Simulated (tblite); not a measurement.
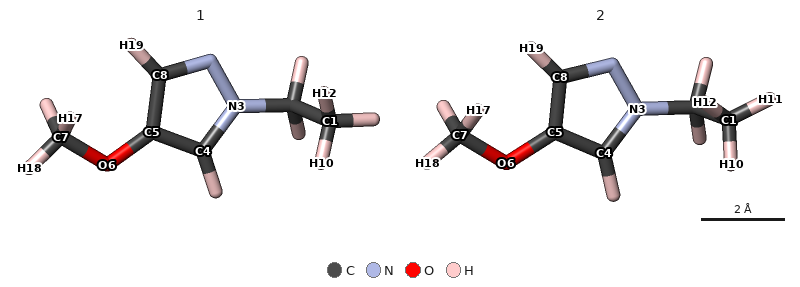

Two geometries of C6H10N2O, drawn at one scale. One is the start of a relaxation, the other its converged end. A stick model, seen at a tilt.

Level of theory: tblite, GFN2-xTB geometry optimisation, gas phase. 

Which of the two is the end point?

Answer. Structure 1 is the relaxed one. The largest move after the best rigid fit is that of an H atom, 0.58 Å. Largest moves by element: H 0.58 Å, N 0.12 Å, C 0.11 Å, O 0.05 Å. Some distances before and after: C–O 1.411 → 1.364 Å, C–N 1.481 → 1.438 Å, C–H 1.134 → 1.095 Å, C–H 1.120 → 1.087 Å. Among the angles between lasting bonds that change: O–C–H 103.6° → 111.3°, O–C–H 113.6° → 106.1°, C–C–N 104.4° → 111.4°. Groups turn about C–C by about 30°. The energy falls by 14.5 kcal/mol in 68 geometry steps.

Timing: the GFN2-xTB geometry optimisation behind this (19 atoms in its input) took 0.47 s (wall time) on one thread of Arm Neoverse V1, with a peak memory of 0.18 GiB. The host was shared with other jobs, which can slow a run.
